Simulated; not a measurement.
## Electronic structure of C3HFO in real space

Input

```
crystal:
  periodic: [false, false, false]
  atoms:
    - {symbol: C, position_ang: [-1.050825, -2.545146, -0.905687]}
    - {symbol: C, position_ang: [0.243977, -2.366823, -0.821567]}
    - {symbol: C, position_ang: [1.372106, -2.781145, -0.240379]}
    - {symbol: F, position_ang: [1.438044, -3.783418, 0.665169]}
    - {symbol: O, position_ang: [-2.215190, -2.577155, -1.095729]}
    - {symbol: H, position_ang: [2.378662, -2.364807, -0.422103]}
basis:
  gaussian:
    orbitals: def2-TZVPD
hamiltonian:
  xc: pbe0
output:
  forces: true
  orbitals: {seedname: orbitals}
```

Command:

```sh
dft run input.yaml --threads 2 --pin off --max-ram 4350MiB --events-out events.jsonl --progress --plain --runs-dir runs
```

Geometry: BLYP-D3(BJ)/def2-SVP.

Theory: isolated molecule in a Gaussian basis; Kohn-Sham density functional theory, functional PBE0.

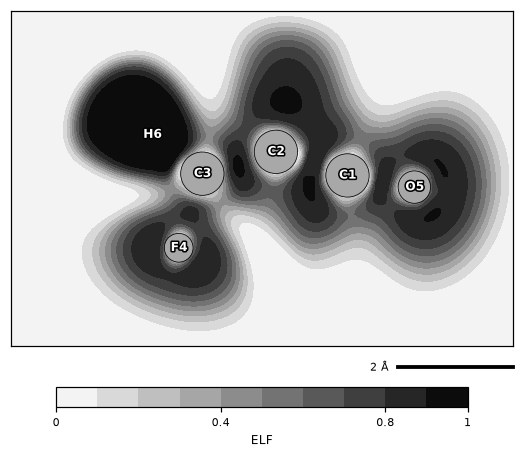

Figure 1. ELF on the molecular plane. Grey discs cover the atomic cores.

**Interpret the plot.**

The plane passes through C, F, O and H nuclei. C–O (1.18 Å): the ELF peaks at about 0.85 between the atoms: a short, multiple covalent bond. C–C (1.31 Å): the ELF peaks at about 0.90 between the atoms (a short, multiple covalent bond). C–F (1.35 Å): the ELF peaks at about 0.85 between the atoms: a shared but strongly polarised pair. C–H (1.10 Å): the ELF climbs to about 1 towards the hydrogen, as it does in any bond to H; a covalent bond by its length. The ELF also peaks beside F4 and O5, away from the bonds: lone-pair regions.

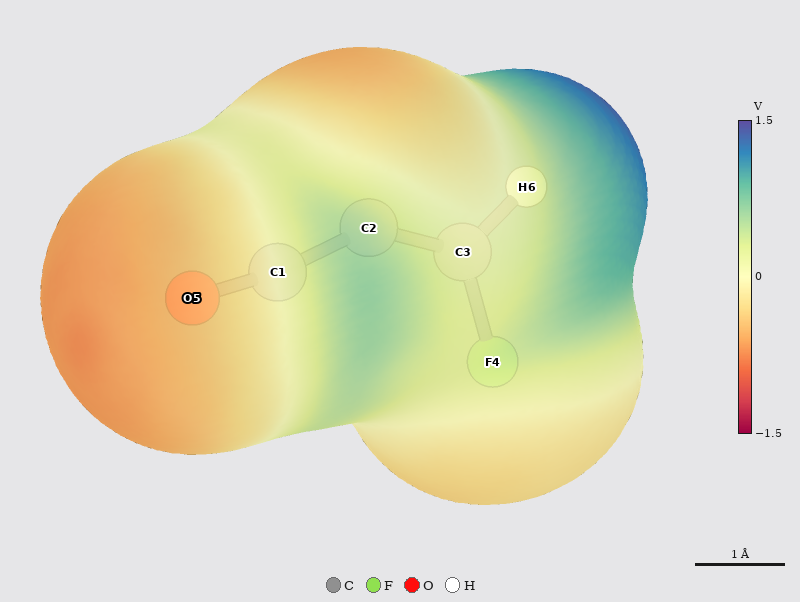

Figure 2. The molecular electrostatic potential painted on the density surface at 0.001 e/bohr³, seen at a tilt; red is negative and blue positive.

**Where is the surface potential most negative and most positive?**

The most negative region (about −0.7 V, or −16 kcal/mol for a unit charge) lies over O5, the most positive (about +1.4 V, or +32 kcal/mol for a unit charge) over H6.

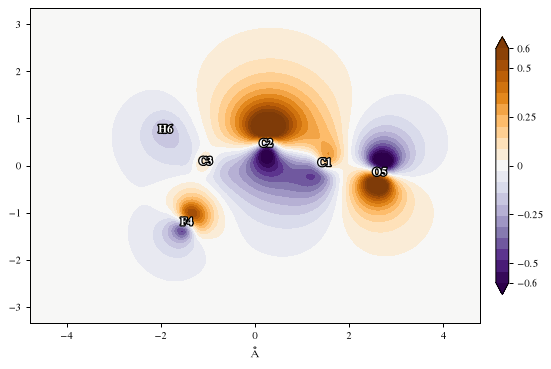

Figure 3. The HOMO on the molecular plane (values in Å⁻³ᐟ²; the overall sign is arbitrary).

**What is the character of this orbital?**

By Hirshfeld shares it lies mainly on C2 (about 50 %), O5 (about 20 %), C1 (about 20 %) and C3 (about 5 %); it is symmetric in the molecular plane (an in-plane orbital: σ, lone-pair or in-plane π type). Its energy is −7.67 eV.

Timing: the run behind this (6 atoms in its input) needed 2.2 s (wall time) on 2 threads of Intel Xeon 6975P-C (Granite Rapids). The host was shared, so the time is rough. The program was a development build.
